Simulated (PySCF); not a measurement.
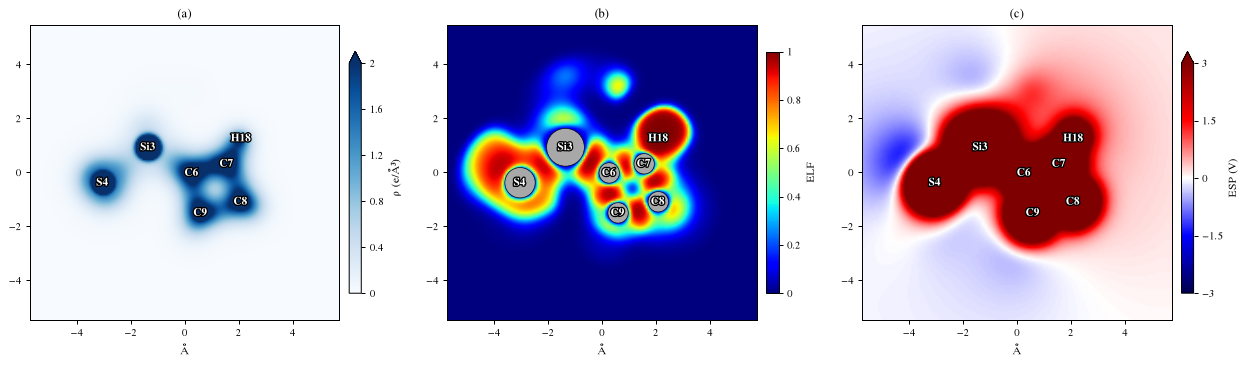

C7H11FSSi. (a) electron density; (b) electron localisation function; (c) molecular electrostatic potential on the plane of atoms C7, C8 and C9. Grey discs cover the atomic cores in the ELF map.

Geometry: GFN2-xTB.

Level of theory: PySCF 2.14.0, PBE0/pcSseg-1, SCF density, gas phase, non-relativistic.

Input

```
{"job": {"kind": "nmr", "xc": "PBE0", "basis": "pcSseg-1"}, "charge": 0, "multiplicity": 1}
C      0.041703     3.302186     0.122042
C      0.866116     2.396225     0.621162
Si     1.008417     0.640490    -0.034310
S      2.249265    -0.373760     1.401965
C      2.551424    -1.946799     0.539470
C     -0.698250    -0.142113    -0.138094
C     -1.860237     0.191089    -0.715530
C     -2.616250    -1.013578    -0.239992
C     -1.305752    -1.383417     0.491466
F     -0.755665    -2.583006     0.109351
H     -0.024558     4.305747     0.513120
H     -0.609370     3.077187    -0.706615
H      1.502427     2.670322     1.452748
H      1.667515     0.543716    -1.341636
H      1.625289    -2.502593     0.447745
H      2.974665    -1.746916    -0.439741
H      3.260075    -2.502563     1.144427
H     -2.175258     1.029842    -1.308112
H     -3.479835    -0.829458     0.397942
H     -2.883105    -1.725306    -1.019760
H     -1.347537    -1.390352     1.583964
```

Command:

```sh
OMP_NUM_THREADS=1 python probes_run.py task.json out
```

> Read the bonding off the picture.

- Atoms in the plane: Si, S, C and H.
- C–C (1.34 Å): the density is about 2.3 e/Å³ at the midpoint; the ELF peaks at about 0.90 between the atoms (a multiple bond).
- C–Si (1.88 Å): ρ at the midpoint is about 0.93 e/Å³; the ELF peaks at about 0.95 between the atoms; localised, covalent bonding.
- Si–S (2.15 Å): ρ is about 0.84 e/Å³ halfway; the ELF peaks at about 0.95 between the atoms; localised, covalent bonding.
- C–H (1.07 Å): ρ at the midpoint is about 2 e/Å³; the ELF climbs to about 1 towards the hydrogen, as it does in any bond to H; a covalent bond by its length.
- C–C (1.50 Å): the density is about 1.7 e/Å³ at the midpoint; the ELF peaks at about 0.95 between the atoms, as expected for a covalent bond.
- The ELF also peaks beside S4, away from the bonds: lone-pair regions.
- Outside the dense part of the molecule the potential is most negative (−1.3 V) near S4.

Timing: the PBE0/pcSseg-1 NMR shielding run behind this (21 atoms in its input) took 1.7 min of wall time on one thread of Intel Xeon at 2.7 GHz, with a peak memory of 1.1 GiB. The host was shared with other jobs.
